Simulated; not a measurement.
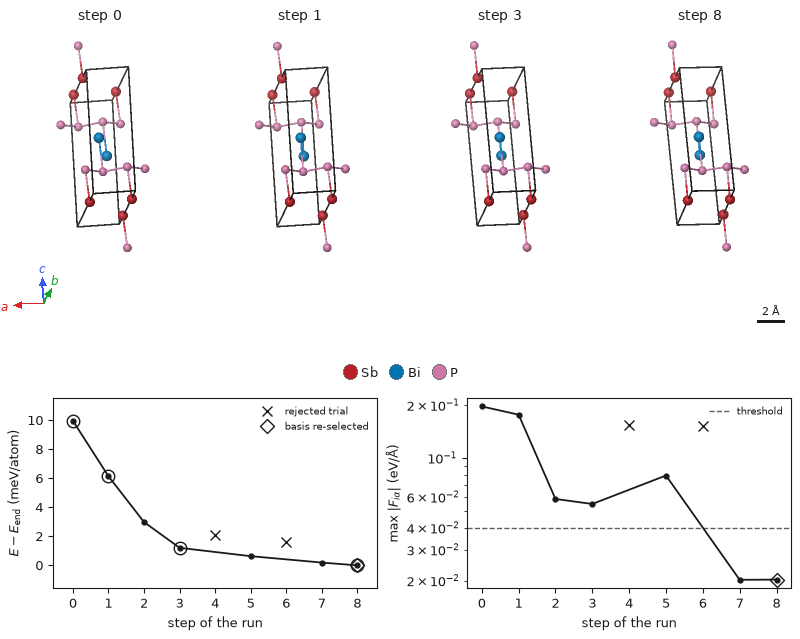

Frames of a relaxation of a crystal of BiSbP2 (a generated structure, set up in P-1) (coarse preliminary run), marked on the history of the run. A ball-and-stick model of the cell of the calculation, seen from a free direction.

Method: DFT PBE, scalar-relativistic, plane waves, PAW.

Input
```yaml
crystal:
  lattice:
    - [3.2143211321, 0.0, 0.0]
    - [-0.2912356288, 6.4372099601, 0.0]
    - [-1.4106701553, -2.8825929869, 11.1831453958]
  atoms:
    - { symbol: Sb, position: [0.013351836, 0.2542123574, 0.9994324464] }
    - { symbol: Sb, position: [0.986648164, 0.7457876426, 0.0005675536] }
    - { symbol: Bi, position: [0.6904768896, 0.7576467588, 0.5089944007] }
    - { symbol: Bi, position: [0.3095231104, 0.2423532412, 0.4910055993] }
    - { symbol: P, position: [0.0979449495, 0.8555534726, 0.2336990646] }
    - { symbol: P, position: [0.589848939, 0.6380883978, 0.2638417147] }
    - { symbol: P, position: [0.410151061, 0.3619116022, 0.7361582853] }
    - { symbol: P, position: [0.9020550505, 0.1444465274, 0.7663009354] }
basis:
  ecutwfc: 420
kpoints:
  mp_grid: { grid: [6, 4, 2] }
hamiltonian:
  xc: pbe
scf:
  occupations: { method: gaussian, width: 0.1 }
  lower_state_search: "off"
output:
  forces: true
  stress: true
  eigenvalues: true
relax:
  adjacent_minimum: "off"
  f_tol: 0.04
  max_steps: 70
  cell: { stress_tol: 0.4 }
```

Run as
```bash
dft run input.yaml --threads 1 --pin off --max-ram 2048MiB --backend cpu --events-out ev --progress --plain --runs-dir out
```

> What happens along the run?

The largest moves relative to the cell, 0.30 Å, are those of Bi3 and Bi4. Bi3 goes roughly along −a. Largest moves by element: Bi 0.30 Å, P 0.17 Å, Sb 0.13 Å. Cell: a 3.214 → 3.219 Å (+0.1 %), b 6.444 → 6.575 Å (+2.0 %), c 11.635 → 11.599 Å (−0.3 %), α 104.0° → 104.5°, β 97.0° → 92.9°, γ 92.6° → 90.6°. Volume +2.5 %. Among the contacts that change: Bi3–P6 2.743 → 2.722 Å, P5–P6 2.211 → 2.217 Å, Sb1–P8 2.607 → 2.603 Å. The space group stays P-1 (No. 2). The energy falls by 10.0 meV per atom in 5 accepted moves (8 points after the start). The largest force component goes from 0.2 to 0.02 eV/Å. The pressure goes from 0.05 to 0.03 GPa. The line search rejected the trial steps at points 4, 6 of the run, counted from 0. At 1 point the geometry stayed and the basis and grid were re-selected for the new cell (energy shift of 0.2 meV per atom at most each time). Energy changes below include the shifts from bases selected anew. From step 0 to 1: Bi atoms move most (0.19 Å), volume +0.3 %, energy −3.8 meV per atom. From step 1 to 3: Sb atoms move most (0.10 Å), volume +1.5 %, energy −4.9 meV per atom. From step 3 to 8: Bi atoms move most (0.06 Å), volume +0.7 %, energy −1.2 meV per atom.

Time and hardware: the PBE cell relaxation behind this (8 atoms in its input) took 88 s (wall time) on one thread of Intel Xeon 6975P-C (Granite Rapids), with a peak memory of 0.68 GiB. The host was shared, so the time is rough. The program was a development build.
